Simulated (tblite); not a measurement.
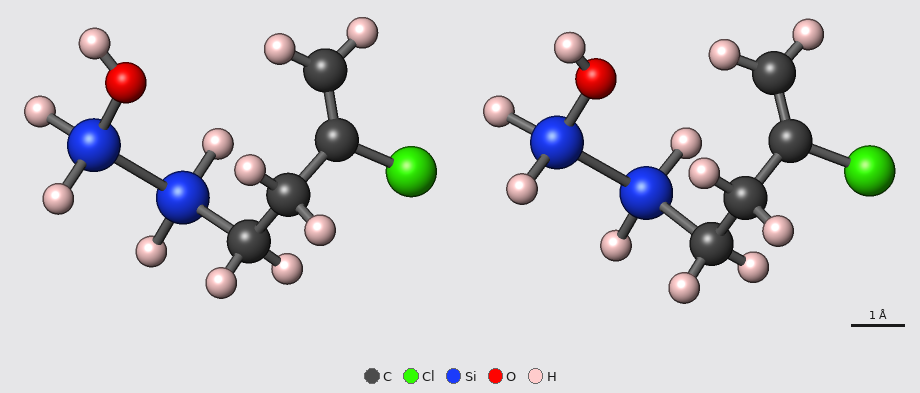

Two geometries of C4H11ClOSi2, drawn at one scale. One is the start of a relaxation, the other its converged end. A ball-and-stick model, seen at a tilt.

Theory: tblite, GFN2-xTB geometry optimisation, gas phase. 

Which geometry has the lower energy?

The right one is the relaxed one. After 98 geometry steps the energy has fallen by 18.0 kJ/mol. The largest moves after the best rigid fit, 0.36 Å, are those of H atoms. By element the largest moves are H 0.36 Å, O 0.27 Å, C 0.24 Å, Cl 0.17 Å, Si 0.11 Å. Some distances before and after: C–Si 1.862 → 1.911 Å, H–Si 1.497 → 1.469 Å, C–C 1.553 → 1.532 Å, O–Si 1.658 → 1.637 Å. Bond angles that change, for instance: Si–Si–O 111.5° → 104.5°, Si–Si–H 110.1° → 116.1°, Si–O–H 115.9° → 121.4°. Among other motions, groups turn about O–Si by about 30°.

Cost: the GFN2-xTB geometry optimisation behind this (19 atoms in its input) took 1.6 s of wall time on one thread of Arm Neoverse N1, with a peak memory of 0.18 GiB. The host was shared with other jobs.
